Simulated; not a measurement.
**Vanadium, beta-Sn type under r²SCAN: structure, energy and stiffness**

Aim: take vanadium in the beta-Sn type structure, relax it, solve it on a dense k-mesh, switch on spin-orbit coupling, then scale the cell to 7 volumes from 88 to 112 % of the relaxed one and try a fit of the equation of state. The k-meshes are 14×14×9 for the relaxation; 24×24×12 for the dense run; 15×15×7 for spin-orbit coupling; 17×17×8 for the volumes.

Computed with an electronic-structure code (DFT r2SCAN, plane waves (500 eV) with PAW, scalar-relativistic; PAW files made under PBE, frozen cores solved again for the functional, unless a step says otherwise).

**1. Starting point**

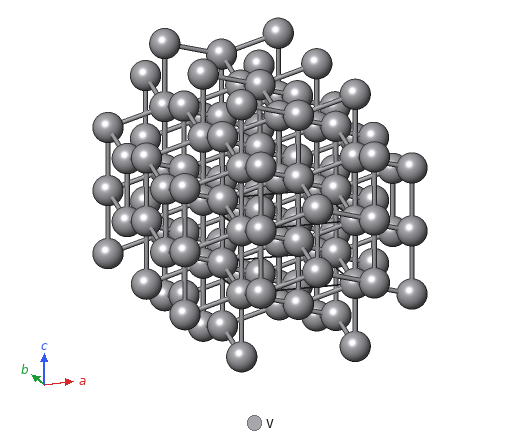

Start, viewed slightly off an axis; vanadium grey. 1×2×2 conventional cells are drawn; the run uses a primitive one. Any atoms on the faces are drawn again on the opposite ones, and bonded neighbours outside are added.

Structure file:

```xyz
2
Lattice="-2.3690 2.3690 1.2935 2.3690 -2.3690 1.2935 2.3690 2.3690 -1.2935" Properties=species:S:1:pos:R:3 pbc="T T T"
V     0.0000    0.0000    0.0000
V     0.0000    2.3690    0.6467
```

**2. Geometry optimisation**

The input, input.yaml:

```yaml
crystal:
  lattice:
    - [-2.3689760777, 2.3689760777, 1.2934609384]
    - [2.3689760777, -2.3689760777, 1.2934609384]
    - [2.3689760777, 2.3689760777, -1.2934609384]
  atoms:
    - { symbol: V, position: [0.0, 0.0, 0.0] }
    - { symbol: V, position: [0.75, 0.25, 0.5] }
hamiltonian:
  xc: r2scan
  pseudopotentials:
    kind: paw
    paw:
      V: "pseudopotentials/V.paw"
basis:
  ecutwfc: 500
  fft_grid_basis: typed
kpoints:
  mp_grid: { grid: [14, 14, 9], shift: [0, 0, 0] }
magnetization:
  spin_polarized: false
scf:
  occupations: { method: fermi_dirac, width: 0.1 }
relax:
  max_steps: 60
  f_tol: 0.01
  cell: {}
output:
  write_density: true
  write_potential: true
  elf: true
  volumetric_format: npy
```

Launch:

```
> dft run input.yaml --threads 1 --pin off --max-ram 3584MiB --backend cpu --events-out ev --progress --plain --runs-dir out
```

Output:

```text
Warning: crystal.symmetry: narrowed to the stabiliser of the k-point mesh — unitary ops 16 → 4; excluded 12 operations that carry a point of the 14×14×9 mesh (shift [0, 0, 0]) off the mesh (the run samples exactly the mesh kpoints.mp_grid names, as under crystal.symmetry.detect: false, and its converged state has the mesh's symmetry, not the crystal's; ε∞, the Born charges and the force constants of a linear response (`dielectric:` by the response, `phonons.method: dfpt`) are averaged over those of the crystal's operations that the state keeps within a tolerance, where `mesh_tensors`, `unaveraged_element` or `gamma_mean_max_change_ev_ang2` stands beside them; a row that `dielectric.field_direction` solves alone is averaged likewise, with nothing beside; a Γ-centred mesh of equal divisions is mapped onto itself by every operation and keeps the whole group, as does a half-shifted one under kpoints.further_shifts: images)
Engine: dft, x86_64-unknown-linux-gnu
Pseudopotentials: kind: paw
Pseudopotential: V, paw, valence charge 13, recommended cutoff 500 eV (meta_gga), <dir>
Functional definition: r2SCAN
  parameter k0 = 0.174
  parameter k1 = 0.065
  parameter a1 = 4.9479
  exchange = r2scan_x(k0 = k0, k1 = k1, a1 = a1)
  correlation = r2scan_c
Crystal: 2 atoms, lattice volume = 29.036 Å³
Basis set: ecut = 500 eV, 749 PW (Γ), exchange–correlation on 108×108×108 points (64 copies of the dense FFT grid, shifted against one another)
Bands: 17, of which v1, the nominal top of the filled ones, is band 13 counted from 1 (12 counted from 0)
Symmetry: 4 space group operations
k-points: 477 of 1764
Non-local potential: V, projectors of the file, l = 0: 3, l = 1: 2, l = 2: 3, l = 3: 1
PAW form: soft (Blöchl's): semilocal exchange-correlation on the pseudo side does not see the compensation charge
PAW frozen core: V, regenerated for the run's functional (the file was generated under x = pbe(κ = 0.804, μ = 0.2195149727645171), c = pbe(β = 0.06672455060314922))
PAW one-centre angular grid: V, 590 points (default); XC on 160 Gauss nodes
Initial density: superposition of atomic densities (neutral atoms: chi_scale 0, normalization atom), corrected by the library's trained network
Initial wavefunctions: pseudopotential atomic-orbital guess
Functional: x = r2scan, c = r2scan; τ floored in thin density (d = 2e-4 eV/Å³)
SCF iter   1: F=—  HF=-5833.140696 eV  |F-HF|=—  |Δ(HF+E_count)|=         —  Δρ=1.45e-2  dr2=2.95e-2  dr2_τ=5.25e-2  ethr=1.77e-3  ⟨swp⟩=3.9  Hψ=29628  notcnv=0
preconditioner: auto → none  [metal: Δε(μ)=0.005 eV  Ē_g=3.568 eV  σ=0.100 eV  W_gap=0.01  n_scr=8 (ndim 8)  ℏωp=21.8 eV  f_vac=0.000  D(μ)=2.22/eV (n_scr^D=16)  sad-step TF]
SCF iter   2: F=—  HF=-5833.219356 eV  |F-HF|=—  |Δ(HF+E_count)|=   7.87e-2  Δρ=7.08e-3  dr2=3.47e-3  dr2_τ=5.92e-4  ethr=1.13e-4  ⟨swp⟩=2.1  Hψ=18541  notcnv=0
SCF iter   3: F=—  HF=-5833.223469 eV  |F-HF|=—  |Δ(HF+E_count)|=   4.11e-3  Δρ=3.38e-3  dr2=7.56e-4  dr2_τ=1.52e-4  ethr=1.33e-5  ⟨swp⟩=2.3  Hψ=10248  notcnv=0
SCF iter   4: F=—  HF=-5833.224724 eV  |F-HF|=—  |Δ(HF+E_count)|=   1.26e-3  Δρ=1.74e-4  dr2=3.17e-6  dr2_τ=1.06e-6  ethr=2.91e-6  ⟨swp⟩=3.0  Hψ=15692  notcnv=0
SCF iter   5: F=—  HF=-5833.224728 eV  |F-HF|=—  |Δ(HF+E_count)|=   3.75e-6  Δρ=3.70e-5  dr2=1.36e-7  dr2_τ=3.59e-8  ethr=1.22e-8  ⟨swp⟩=2.4  Hψ=12870  notcnv=0
SCF iter   6: F=-5833.224728 eV  HF=-5833.224728 eV  |F-HF|=1.31e-8  |Δ(HF+E_count)|=   1.43e-7  Δρ=6.36e-6  dr2=1.92e-8  dr2_τ=8.03e-10  ethr=3.85e-10  ⟨swp⟩=6.8  Hψ=39966  notcnv=0
SCF 1 converged in 6 iterations: F = -5833.224728 eV  dr2 = 1.92e-8
relax step   1: F+E_penalty+E_count = -5833.22472811 eV  Δ(F+E_penalty+E_count) = +0.000e0 eV  max|allowed force component| = 1.941e-3 eV/Å  Δτ_max = 0.0000 Å  P = -7.909 GPa  Ω = 29.036 Å³  (6 SCF iters, dr2 threshold 1.00e-7 eV, accepted)
Crystal: 2 atoms, lattice volume = 27.635 Å³
Basis set: ecut = 500 eV, 725 PW (Γ), exchange–correlation on 108×108×108 points (64 copies of the dense FFT grid, shifted against one another)
Initial density: handed on by an earlier stage of this run
Initial wavefunctions: those handed on with the density
iter 1 solved again at ethr=6.15e-6 eV; its pass at ethr=3.10e-3 eV (dr2=1.60e-3 eV) is discarded
SCF iter   1: F=—  HF=-5833.174239 eV  |F-HF|=—  |Δ(HF+E_count)|=         —  Δρ=3.09e-3  dr2=1.56e-3  dr2_τ=6.10e-2  ethr=6.15e-6  ⟨swp⟩=1.3  Hψ=51514  notcnv=0
preconditioner: auto → none  [metal: Δε(μ)=0.005 eV  Ē_g=3.726 eV  σ=0.100 eV  W_gap=0.01  n_scr=8 (ndim 8)  ℏωp=22.3 eV  f_vac=0.000  D(μ)=2.06/eV (n_scr^D=16)]
SCF iter   2: F=—  HF=-5833.263556 eV  |F-HF|=—  |Δ(HF+E_count)|=   8.93e-2  Δρ=2.37e-3  dr2=8.20e-4  dr2_τ=1.14e-4  ethr=6.01e-6  ⟨swp⟩=2.0  Hψ=16219  notcnv=0
SCF iter   3: F=—  HF=-5833.263527 eV  |F-HF|=—  |Δ(HF+E_count)|=   2.90e-5  Δρ=1.07e-3  dr2=9.91e-5  dr2_τ=4.02e-5  ethr=3.15e-6  ⟨swp⟩=2.2  Hψ=11326  notcnv=0
SCF iter   4: F=—  HF=-5833.263823 eV  |F-HF|=—  |Δ(HF+E_count)|=   2.96e-4  Δρ=2.55e-4  dr2=9.03e-6  dr2_τ=1.79e-6  ethr=3.81e-7  ⟨swp⟩=2.0  Hψ=13747  notcnv=0
SCF iter   5: F=—  HF=-5833.263829 eV  |F-HF|=—  |Δ(HF+E_count)|=   6.33e-6  Δρ=1.47e-4  dr2=2.92e-6  dr2_τ=2.16e-7  ethr=3.47e-8  ⟨swp⟩=2.0  Hψ=14152  notcnv=0
SCF iter   6: F=-5833.263831 eV  HF=-5833.263831 eV  |F-HF|=1.56e-8  |Δ(HF+E_count)|=   1.38e-6  Δρ=1.63e-5  dr2=4.00e-8  dr2_τ=4.82e-9  ethr=7.69e-10  ⟨swp⟩=5.1  Hψ=47426  notcnv=0
SCF 2 converged in 6 iterations: F = -5833.263831 eV  dr2 = 4.00e-8
relax step   2: F+E_penalty+E_count = -5833.26383083 eV  Δ(F+E_penalty+E_count) = -3.910e-2 eV  max|allowed force component| = 1.137e-3 eV/Å  Δτ_max = 0.0001 Å  P = -0.653 GPa  Ω = 27.635 Å³  energy of the carried Pulay correction = +5.800e-4 eV  (6 SCF iters, dr2 threshold 2.00e-7 eV, accepted)
Crystal: 2 atoms, lattice volume = 27.502 Å³
Basis set: ecut = 500 eV, 721 PW (Γ), exchange–correlation on 108×108×108 points (64 copies of the dense FFT grid, shifted against one another)
iter 1 solved again at ethr=9.17e-7 eV; its pass at ethr=3.10e-3 eV (dr2=2.38e-4 eV) is discarded
SCF iter   1: F=—  HF=-5833.263826 eV  |F-HF|=—  |Δ(HF+E_count)|=         —  Δρ=1.07e-3  dr2=2.60e-4  dr2_τ=1.51e-3  ethr=9.17e-7  ⟨swp⟩=2.0  Hψ=51037  notcnv=0
preconditioner: auto → none  [metal: Δε(μ)=0.001 eV  Ē_g=3.722 eV  σ=0.100 eV  W_gap=0.00  n_scr=4 (ndim 8)  ℏωp=22.4 eV  f_vac=0.000  D(μ)=2.05/eV (n_scr^D=16)]
SCF iter   2: F=—  HF=-5833.265429 eV  |F-HF|=—  |Δ(HF+E_count)|=   1.60e-3  Δρ=3.80e-4  dr2=1.44e-5  dr2_τ=5.37e-6  ethr=9.17e-7  ⟨swp⟩=2.0  Hψ=14520  notcnv=0
SCF iter   3: F=—  HF=-5833.265437 eV  |F-HF|=—  |Δ(HF+E_count)|=   7.66e-6  Δρ=1.62e-4  dr2=2.28e-6  dr2_τ=6.08e-7  ethr=5.53e-8  ⟨swp⟩=2.1  Hψ=13402  notcnv=0
SCF iter   4: F=—  HF=-5833.265440 eV  |F-HF|=—  |Δ(HF+E_count)|=   3.08e-6  Δρ=6.91e-5  dr2=4.50e-7  dr2_τ=8.11e-8  ethr=8.79e-9  ⟨swp⟩=2.2  Hψ=14267  notcnv=0
SCF iter   5: F=-5833.265441 eV  HF=-5833.265441 eV  |F-HF|=7.53e-10  |Δ(HF+E_count)|=   5.40e-7  Δρ=4.67e-6  dr2=3.60e-9  dr2_τ=4.95e-10  ethr=7.69e-10  ⟨swp⟩=7.0  Hψ=42846  notcnv=0
SCF 3 converged in 5 iterations: F = -5833.265441 eV  dr2 = 3.60e-9
relax step   3: F+E_penalty+E_count = -5833.26544077 eV  Δ(F+E_penalty+E_count) = -1.610e-3 eV  max|allowed force component| = 2.400e-4 eV/Å  Δτ_max = 0.0001 Å  P = +0.040 GPa  Ω = 27.502 Å³  energy of the carried Pulay correction = +6.395e-4 eV  (5 SCF iters, dr2 threshold 2.00e-7 eV, accepted)
[... from here on, the SCF cycles and remarks between the steps are left out ...]
relax step   4: F+E_penalty+E_count = -5833.26648576 eV  Δ(F+E_penalty+E_count) = -1.045e-3 eV  max|allowed force component| = 6.998e-5 eV/Å  Δτ_max = 0.0001 Å  P = +0.148 GPa  Ω = 27.468 Å³  energy of the carried Pulay correction = +6.578e-4 eV  (4 SCF iters, dr2 threshold 2.00e-7 eV, accepted)
relax step   5: F+E_penalty+E_count = -5833.28990029 eV  Δ(F+E_penalty+E_count) = -2.341e-2 eV  max|allowed force component| = 5.425e-4 eV/Å  Δτ_max = 0.0003 Å  P = +1.044 GPa  Ω = 27.207 Å³  energy of the carried Pulay correction = +7.910e-4 eV  (6 SCF iters, dr2 threshold 2.00e-7 eV, accepted)
relax step   6: F+E_penalty+E_count = -5833.40847117 eV  Δ(F+E_penalty+E_count) = -1.186e-1 eV  max|allowed force component| = 3.186e-3 eV/Å  Δτ_max = 0.0002 Å  P = +1.402 GPa  Ω = 26.993 Å³  energy of the carried Pulay correction = +8.915e-4 eV  (7 SCF iters, dr2 threshold 2.00e-7 eV, accepted)
relax step   7: F+E_penalty+E_count = -5833.59715615 eV  Δ(F+E_penalty+E_count) = -1.887e-1 eV  max|allowed force component| = 7.225e-3 eV/Å  Δτ_max = 0.0002 Å  P = +1.385 GPa  Ω = 26.821 Å³  energy of the carried Pulay correction = +9.568e-4 eV  (7 SCF iters, dr2 threshold 2.00e-7 eV, accepted)
relax step   8: F+E_penalty+E_count = -5833.74056910 eV  Δ(F+E_penalty+E_count) = -1.434e-1 eV  max|allowed force component| = 1.291e-3 eV/Å  Δτ_max = 0.0007 Å  P = +1.626 GPa  Ω = 26.682 Å³  energy of the carried Pulay correction = +9.995e-4 eV  (7 SCF iters, dr2 threshold 2.00e-7 eV, accepted)
relax step   9: F+E_penalty+E_count = -5833.83460597 eV  Δ(F+E_penalty+E_count) = -9.404e-2 eV  max|allowed force component| = 4.111e-4 eV/Å  Δτ_max = 0.0002 Å  P = +0.877 GPa  Ω = 26.733 Å³  energy of the carried Pulay correction = +9.520e-4 eV  (6 SCF iters, dr2 threshold 2.00e-7 eV, accepted)
relax step  10: F+E_penalty+E_count = -5833.89694113 eV  Δ(F+E_penalty+E_count) = -6.234e-2 eV  max|allowed force component| = 7.777e-2 eV/Å  Δτ_max = 0.0203 Å  P = +1.886 GPa  Ω = 26.569 Å³  energy of the carried Pulay correction = +1.004e-3 eV  (7 SCF iters, dr2 threshold 2.00e-7 eV, accepted)
relax step  11: F+E_penalty+E_count = -5833.94054633 eV  Δ(F+E_penalty+E_count) = -4.361e-2 eV  max|allowed force component| = 5.525e-2 eV/Å  Δτ_max = 0.0384 Å  P = -0.949 GPa  Ω = 26.912 Å³  energy of the carried Pulay correction = +8.446e-4 eV  (6 SCF iters, dr2 threshold 2.00e-7 eV, accepted)
relax step  12: F+E_penalty+E_count = -5833.93634728 eV  Δ(F+E_penalty+E_count) = +4.199e-3 eV  max|allowed force component| = 1.071e-2 eV/Å  Δτ_max = 0.0144 Å  P = +0.008 GPa  Ω = 26.638 Å³  energy of the carried Pulay correction = +9.473e-4 eV  (7 SCF iters, dr2 threshold 2.00e-7 eV, rejected (line search))
relax step  13: F+E_penalty+E_count = -5833.95063899 eV  Δ(F+E_penalty+E_count) = -1.009e-2 eV  max|allowed force component| = 5.521e-3 eV/Å  Δτ_max = 0.0163 Å  P = -0.028 GPa  Ω = 26.707 Å³  energy of the carried Pulay correction = +9.191e-4 eV  (8 SCF iters, accepted)
relax step  14: F+E_penalty+E_count = -5833.95066666 eV  Δ(F+E_penalty+E_count) = -2.767e-5 eV  max|allowed force component| = 4.972e-4 eV/Å  Δτ_max = 0.0019 Å  P = -0.050 GPa  Ω = 26.713 Å³  energy of the carried Pulay correction = +9.175e-4 eV  (4 SCF iters, dr2 threshold 2.58e-8 eV, accepted)
relax step  15: F+E_penalty+E_count = -5833.95067553 eV  Δ(F+E_penalty+E_count) = -8.869e-6 eV  max|allowed force component| = 4.527e-4 eV/Å  Δτ_max = 0.0003 Å  P = -0.003 GPa  Ω = 26.707 Å³  energy of the carried Pulay correction = +9.202e-4 eV  (5 SCF iters, dr2 threshold 2.24e-8 eV, accepted)
relax step  16: F+E_penalty+E_count = -5833.97387819 eV  Δ(F+E_penalty+E_count) = -2.320e-2 eV  max|allowed force component| = 4.830e-4 eV/Å  Δτ_max = 0.0000 Å  P = +1.229 GPa  Ω = 26.707 Å³  stress off target by 3.58e0 GPa  SCF on the basis re-selected at this cell (its energy is not comparable with the rows above)  (8 SCF iters)
relax step  17: F+E_penalty+E_count = -5833.97934639 eV  Δ(F+E_penalty+E_count) = -5.468e-3 eV  max|allowed force component| = 8.185e-5 eV/Å  Δτ_max = 0.0001 Å  P = +0.426 GPa  Ω = 26.823 Å³  energy of the carried Pulay correction = -3.042e-5 eV  (6 SCF iters, dr2 threshold 2.00e-7 eV, accepted)
relax step  18: F+E_penalty+E_count = -5833.98012800 eV  Δ(F+E_penalty+E_count) = -7.816e-4 eV  max|allowed force component| = 5.189e-4 eV/Å  Δτ_max = 0.0002 Å  P = -0.006 GPa  Ω = 26.887 Å³  energy of the carried Pulay correction = -4.785e-5 eV  (5 SCF iters, dr2 threshold 2.00e-7 eV, accepted)
relax step  19: F+E_penalty+E_count = -5833.98013733 eV  Δ(F+E_penalty+E_count) = -9.329e-6 eV  max|allowed force component| = 1.054e-3 eV/Å  Δτ_max = 0.0005 Å  P = -0.003 GPa  Ω = 26.886 Å³  energy of the carried Pulay correction = -4.716e-5 eV  (5 SCF iters, dr2 threshold 1.68e-8 eV, accepted)
iter 1 solved again at ethr=6.71e-10 eV; its pass at ethr=3.10e-3 eV (dr2=1.74e-7 eV) is discarded
SCF iter   1: F=—  HF=-5833.980211 eV  |F-HF|=—  |Δ(HF+E_count)|=         —  Δρ=7.55e-5  dr2=4.56e-8  dr2_τ=3.68e-7  ethr=6.71e-10  ⟨swp⟩=3.1  Hψ=55167  notcnv=0
SCF iter   2: F=—  HF=-5833.980214 eV  |F-HF|=—  |Δ(HF+E_count)|=   2.74e-6  Δρ=3.78e-5  dr2=1.21e-8  dr2_τ=1.33e-7  ethr=1.75e-10  ⟨swp⟩=2.1  Hψ=10392  notcnv=0
SCF iter   3: F=—  HF=-5833.980215 eV  |F-HF|=—  |Δ(HF+E_count)|=   9.60e-7  Δρ=1.93e-6  dr2=7.53e-10  dr2_τ=9.48e-11  ethr=4.64e-11  ⟨swp⟩=2.7  Hψ=14712  notcnv=0
SCF iter   4: F=—  HF=-5833.980215 eV  |F-HF|=—  |Δ(HF+E_count)|=  8.73e-11  Δρ=7.75e-7  dr2=4.27e-11  dr2_τ=2.71e-11  ethr=2.90e-12  ⟨swp⟩=2.3  Hψ=13576  notcnv=0
SCF iter   5: F=-5833.980215 eV  HF=-5833.980215 eV  |F-HF|=8.19e-12  |Δ(HF+E_count)|=  1.30e-10  Δρ=3.11e-7  dr2=9.09e-12  dr2_τ=2.46e-12  ethr=1.00e-12  ⟨swp⟩=4.9  Hψ=30550  notcnv=0
SCF 20 converged in 5 iterations: F = -5833.980215 eV  dr2 = 9.09e-12
relax step  20: F+E_penalty+E_count = -5833.98021461 eV  Δ(F+E_penalty+E_count) = -7.728e-5 eV  max|allowed force component| = 1.051e-3 eV/Å  Δτ_max = 0.0000 Å  P = +0.001 GPa  Ω = 26.886 Å³  stress off target by 1.38e-2 GPa  SCF on the basis re-selected at this cell (its energy is not comparable with the rows above)  (5 SCF iters)
basis re-selected at this cell: Δ(F+E_penalty+E_count) = -7.728e-5 eV, ΔP = +0.003 GPa vs the last step (what re-selecting the basis moved, of the pressure what is left beyond the Pulay correction that the steps carried, after the strain that the cell walked since its last selection, with what the two solves' SCF thresholds leave and, on support functions, any second-order correction that the steps lacked; it is no measure of the basis error at this ecutwfc). This SCF's stress stands 1.38e-2 GPa from its target on what of the cell is left free (relax.cell.stress_tol is 5.00e-2 GPa) and its largest allowed force component is 1.05e-3 eV/Å (relax.f_tol is 1.00e-2 eV/Å): within both
SCF converged after 5 iterations
Free energy (F): -5833.980215 eV
Harris-Foulkes:  -5833.980215 eV  (|F-HF|=8.19e-12)
Internal energy: -5833.899408 eV  (E = F + TS)
E sigma→0 (E₀):  -5833.939811 eV
Entropy (-TS):   -0.080806 eV (-40.403 meV/atom)
Fermi energy:    16.670071 eV
--- Per-component energies (eV) ---
  E_band       = -318.560443
  E_kinetic    = 673.462159
  E_local      = -1794.051742  (includes V_loc(G=0)·N_el)
  E_nonlocal   = -90.889746
  E_hartree    = 823.475715
  E_xc         = -253.447210
  E_vxc        = -369.010313  (∫ρ·V_xc dr)
  E_paw        = -2242.849057  (= ΣΔE_a)
  E_vpaw       = -409.747734  (= ΣTr[D̂ρ^β])
  E_aug_tail   = 0.000362  (compensation charges beyond the density's cutoff)
  E_vtau       = 24.725047  (kinetic-family band-sum trace: ∫τ·v_τ [+ j·A + Jᵃ·Aᵃ] dr)
  E_ewald      = -2949.068326
  E_core_change = -0.531562  (= ΣΔE_core)
  E_smearing   = -0.080806  (= −TS)
  E_closure    = 0.000000  (closes the sum)
  Σ components = -5833.980215   (vs F -5833.980215, Δ=0.00e0)
--- Forces (eV/Å), atoms counted from 1 ---
  atom   1  V     -0.00105097     0.00105097     0.00000000
  atom   2  V      0.00105097    -0.00105097    -0.00000000
  max |Σ_I F_I| component: 0.00e0 eV/Å
--- Stress (GPa, compression-positive) ---
        0.000446       0.012966      -0.001549
        0.012966       0.000446      -0.001549
       -0.001548      -0.001548       0.001216
  P = ⅓ Tr σ = 0.0007 GPa (0.007 kbar)
--- Band table (eV; the first three rows and the last of 477) ---
  k-point 0: bands = ["-49.8187", "-49.6474", "-22.8963", "-22.2045", "-22.0313", "-22.0100", "-21.7024", "-21.7005", "9.4728", "13.1845", "15.8221", "15.8596", "17.1655", "17.4499", "17.4871", "18.7487", "18.7524"]
  k-point 1: bands = ["-49.8136", "-49.6527", "-22.8705", "-22.1997", "-22.0377", "-22.0373", "-21.7017", "-21.7001", "9.5912", "13.1403", "15.8109", "15.8653", "16.9509", "17.3592", "17.5400", "18.7610", "18.7712"]
  k-point 2: bands = ["-49.7989", "-49.6677", "-22.7960", "-22.1860", "-22.1173", "-22.0540", "-21.6999", "-21.6991", "9.9373", "12.9617", "15.7837", "15.8942", "16.4751", "17.1163", "17.6958", "18.7946", "18.8221"]
  k-point 476: bands = ["-49.6499", "-49.6499", "-22.8498", "-22.8498", "-22.2046", "-22.2045", "-21.7762", "-21.7762", "13.1619", "13.1621", "14.8516", "14.8516", "17.4769", "17.4776", "19.4973", "19.4974", "20.3498"]
--- Relaxed structure (18 steps of the walk, 17 accepted, 2 SCFs on fresh bases) ---
  F+E_penalty+E_count = -5833.98021461 eV   max|allowed force component| = 1.051e-3 eV/Å   (the final SCF, on the basis selected at the relaxed cell)
  cell:  # Å, volume = 26.8862 Å³
    - [-1.7626496099069895, 1.7625871567522564, 1.2099097555534675]
    - [1.7625871567522564, -1.7626496099069895, 1.2099097555534675]
    - [3.1518289317352144, 3.1518289317352144, -1.2100241386207466]
  atoms:
    - { symbol: V, position: [-5.041378515895099e-5, 5.041378515895099e-5, 0.0] }
    - { symbol: V, position: [0.750050413785159, 0.24994958621484106, 0.5] }
```

It took 13 min on 1 thread of Intel Xeon Platinum 8259CL at 2.50GHz (Skylake/Cascade Lake), shared host; peak memory 0.82 GiB.

Step by step:

```
step  energy change (meV/atom)  largest force (eV/Å)  pressure (GPa)  volume (Å³/atom)  accepted
   1                      0.00                0.0019           -7.91            14.518       yes
   2                    -19.55                0.0011           -0.65            13.817       yes
   3                    -20.36                0.0002            0.04            13.751       yes
   4                    -20.88                0.0001            0.15            13.734       yes
   5                    -32.59                0.0005            1.04            13.604       yes
   6                    -91.87                0.0032            1.40            13.497       yes
   7                   -186.21                0.0072            1.38            13.411       yes
   8                   -257.92                0.0013            1.63            13.341       yes
   9                   -304.94                0.0004            0.88            13.366       yes
  10                   -336.11                0.0778            1.89            13.285       yes
  11                   -357.91                0.0552           -0.95            13.456       yes
  12                   -355.81                0.0107            0.01            13.319        no
  13                   -362.96                0.0055           -0.03            13.354       yes
  14                   -362.97                0.0005           -0.05            13.357       yes
  15                   -362.97                0.0005            0.00            13.353       yes
  16                   -374.58                0.0005            1.23            13.353       yes
  17                   -377.31                0.0001            0.43            13.411       yes
  18                   -377.70                0.0005           -0.01            13.443       yes
  19                   -377.70                0.0011            0.00            13.443       yes
  20                   -377.74                0.0011            0.00            13.443       yes
```

Steps that repeat a cell are solved on a basis chosen anew, so their changes of energy are no gain of the relaxation.

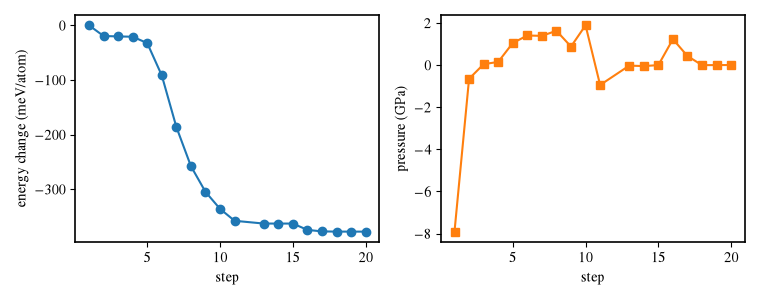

Energy and pressure over the accepted steps.

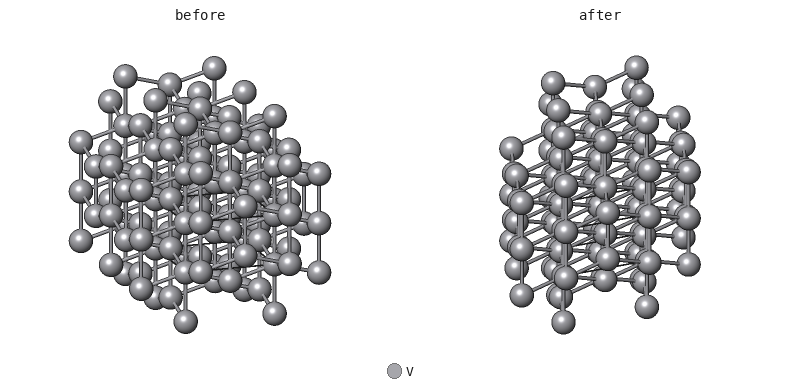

The structure before (left) and after (right), drawn at the same scale. The cells drawn are those of the first picture.

Changes in the cell that was computed:

|  | before | after | change |
| --- | --- | --- | --- |
| a (Å) | 3.591 | 2.771 | -22.8 % |
| b (Å) | 3.591 | 2.771 | -22.8 % |
| c (Å) | 3.591 | 4.619 | +28.6 % |
| α (°) | 97.45 | 96.57 | -0.9 % |
| β (°) | 97.45 | 96.57 | -0.9 % |
| γ (°) | 137.78 | 128.22 | -6.9 % |
| volume (Å³/atom) | 14.518 | 13.443 | -7.4 % |
| shortest distance (Å) | 2.456 | 2.420 | -1.5 % |
| space group (spins left aside) | I4_1/amd | Fddd | changed |

(Part 1 of 2 ends here.)
